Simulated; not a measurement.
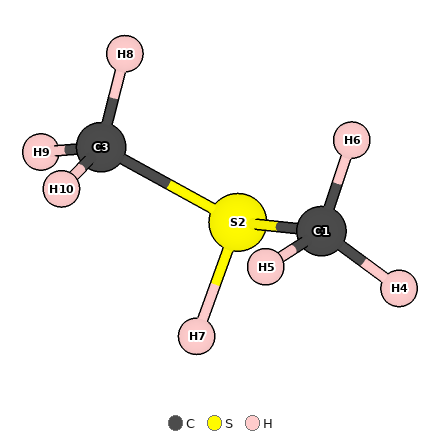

The system is C2H7S, SMILES C[SH+]C, charge +1; the picture shows the reference structure. The first coordinate is: umbrella angle at S2 (between each of its bonds and their common axis; 90 is planar); the second: change of the bonds S2–C1, S2–C3, S2–H7, all alike. Nothing is relaxed (all other coordinates rigid). Grid: 9 × 9 points. Points are written as (first, second). Energies are in eV, from the lowest grid point. Energies and slopes of some neighbouring points disagree (a jump in structure or state, or too coarse a mesh). All numbers below come from RKS r2SCAN0-D4/def2-TZVP.

Its coordinates:

```xyz
10

C    -1.1621    0.6718   -0.4694
S    -0.2233   -0.8508   -0.4120
C     1.0666   -0.5199    0.7837
H    -1.8632    0.5823   -1.2934
H    -0.5049    1.5237   -0.5975
H    -1.7091    0.7321    0.4663
H     0.4890   -0.7078   -1.5426
H     0.5859   -0.4956    1.7568
H     1.7596   -1.3545    0.7432
H     1.5616    0.4188    0.5649
```

Range: umbrella angle at S2 (between each of its bonds and their common axis; 90 is planar) from 50.9 to 129.1°; change of the bonds S2–C1, S2–C3, S2–H7, all alike from −0.181 to 0.279 Å.

> Predict the map.

The lowest grid point is at (119.3°, −0.008 Å). Some other grid points that lie below all their computed neighbours, which need not make them true minima: (60.7°, −0.008 Å) (0.30 eV higher). The highest grid point, (50.9°, −0.181 Å), lies 4.17 eV above the lowest.

| second ↓, first → | 50.9 | 60.7 | 70.4 | 80.2 | 90.0 | 99.8 | 109.6 | 119.3 | 129.1 |
| --- | --- | --- | --- | --- | --- | --- | --- | --- | --- |
| 0.279 | 2.11 | 1.74 | 2.03 | 2.60 | 2.89 | 2.51 | 1.92 | 1.63 | 1.93 |
| 0.222 | 1.70 | 1.25 | 1.52 | 2.10 | 2.37 | 2.00 | 1.39 | 1.11 | 1.48 |
| 0.164 | 1.38 | 0.81 | 1.07 | 1.64 | 1.91 | 1.53 | 0.92 | 0.65 | 1.10 |
| 0.107 | 1.20 | 0.49 | 0.71 | 1.27 | 1.53 | 1.16 | 0.54 | 0.29 | 0.84 |
| 0.049 | 1.18 | 0.30 | 0.47 | 1.02 | 1.27 | 0.89 | 0.28 | 0.06 | 0.73 |
| −0.008 | 1.38 | 0.30 | 0.40 | 0.93 | 1.18 | 0.79 | 0.18 | 0.00 | 0.82 |
| −0.066 | 1.89 | 0.55 | 0.57 | 1.07 | 1.30 | 0.92 | 0.31 | 0.18 | 1.17 |
| −0.123 | 2.77 | 1.12 | 1.04 | 1.51 | 1.73 | 1.33 | 0.73 | 0.67 | 1.86 |
| −0.181 | 4.17 | 2.16 | 1.94 | 2.36 | 2.56 | 2.15 | 1.57 | 1.58 | 3.02 |

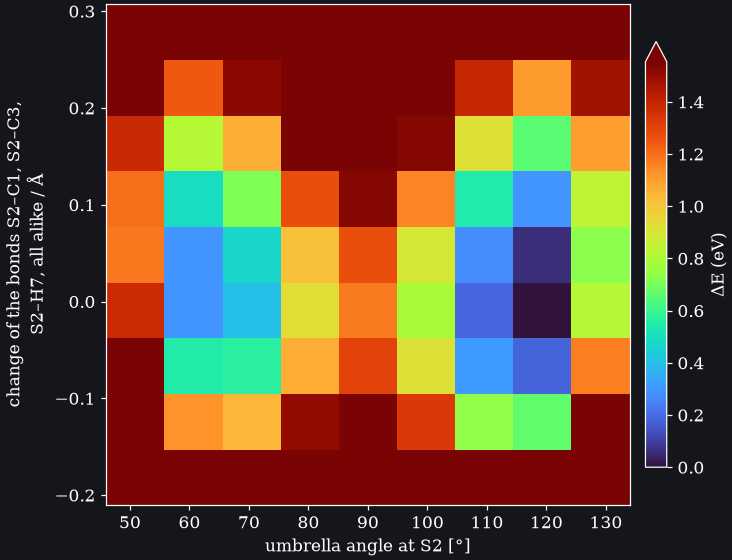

The picture shows one coloured cell a grid point, one colour for all values above the top of the scale.

Time for the 81 points that were run: 11 min on 1 thread of Arm Neoverse V1, with other jobs on the host.
